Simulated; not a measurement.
# C2H6O2Si: what the fields show

```xyz
11

Si   -1.3475   -0.1523   -1.0131
C     1.1821   -0.3520    0.7684
H    -1.8238   -1.2221   -0.0999
H    -0.4347   -0.7440   -2.0241
H    -2.4876    0.5204   -1.6690
O    -0.5657    1.0364   -0.1535
C     0.5349    0.9967    0.6337
O     0.9272    1.9902    1.1640
H     1.4861   -0.7272   -0.2126
H     2.0532   -0.2749    1.4138
H     0.4758   -1.0709    1.1923
```

The product side of a reaction path; geometry: PBE0-D4/def2-TZVP.

The calculation used RKS PBE0-D4/def2-TZVPP.

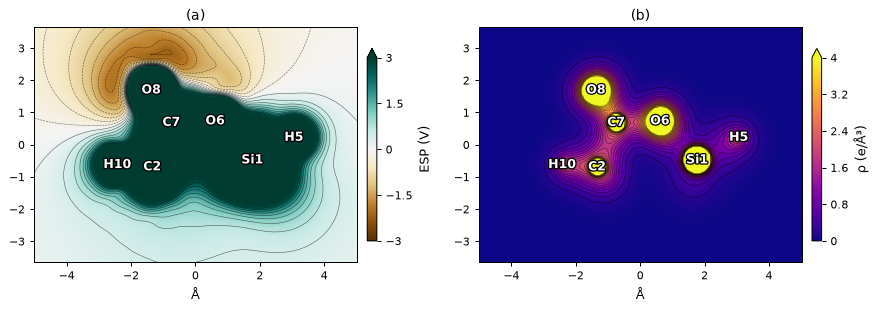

Figure 1. (a) molecular electrostatic potential; (b) total electron density on the plane of atoms O6, C7 and O8.

Q: Describe what can be read from this map.

A: The section cuts through Si, C, H and O sites. C–O (1.19 Å): ρ at the midpoint is about 3.5 e/Å³. C–C (1.50 Å): ρ at the midpoint is about 1.8 e/Å³. Si–O (1.66 Å): ρ is about 1.1 e/Å³ halfway. C–H (1.09 Å): the density is about 2 e/Å³ at the midpoint. C–O (1.35 Å): the density is about 2.3 e/Å³ at the midpoint, with its minimum of 2 e/Å³ about 0.5 Å from C. In this plane, outside the dense part of the molecule, the potential is most negative (−2.2 V) near O8.

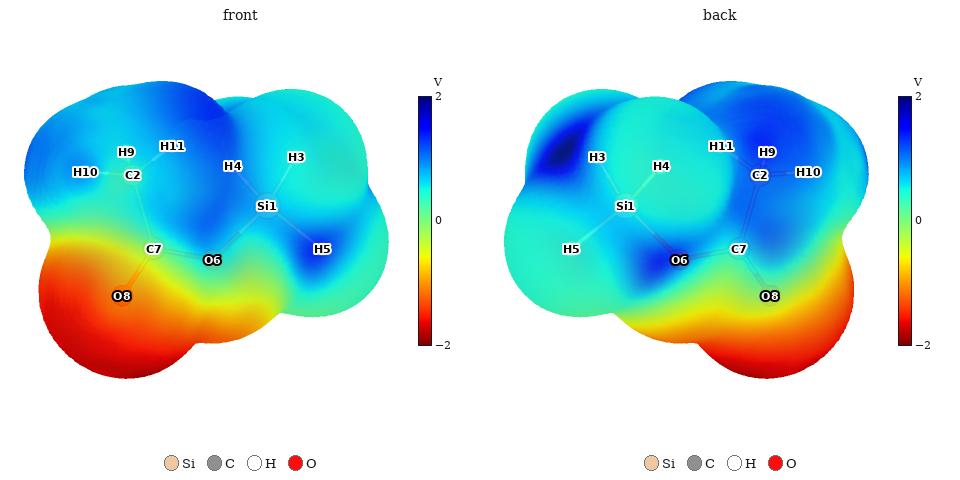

Figure 2. The molecular electrostatic potential painted on the density surface at 0.002 e/bohr³, seen from the front and from behind; red is negative and blue positive.

Q: Where is the surface potential most negative and most positive?

A: The most negative region (about −1.8 V, or −42 kcal/mol for a unit charge) lies over O8, the most positive (about +1.9 V, or +44 kcal/mol for a unit charge) over Si1. O8 is a likely acceptor of a hydrogen bond.

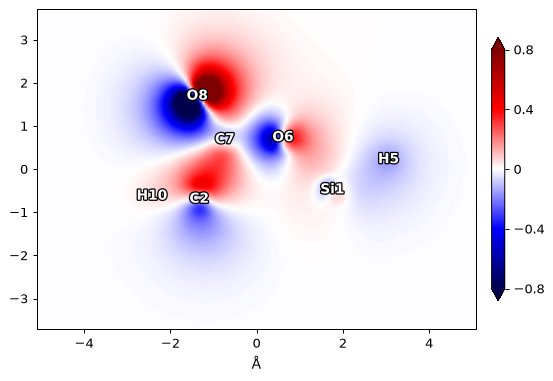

Figure 3. The HOMO on the plane of atoms H5, Si1 and O6 (values in Å⁻³ᐟ²; the overall sign is arbitrary).

Q: What is the character of this orbital?

A: Its weight (Hirshfeld) is mainly on O8 (about 70 %), C7 (about 10 %), C2 (about 10 %) and O6 (about 5 %); largely a lone pair of O8. Its energy is −8.13 eV.

Time and hardware: a run of the PBE0-D4/def2-TZVPP calculation behind this (11 atoms in its input) took 3.2 s (wall time) on 4 threads of Arm Neoverse V1. The command was `dft run in.yaml --threads 4 --pin off --events-out ev --progress --plain --max-ram 9574MiB`. The host was shared, so the time is rough. The program was a development build.
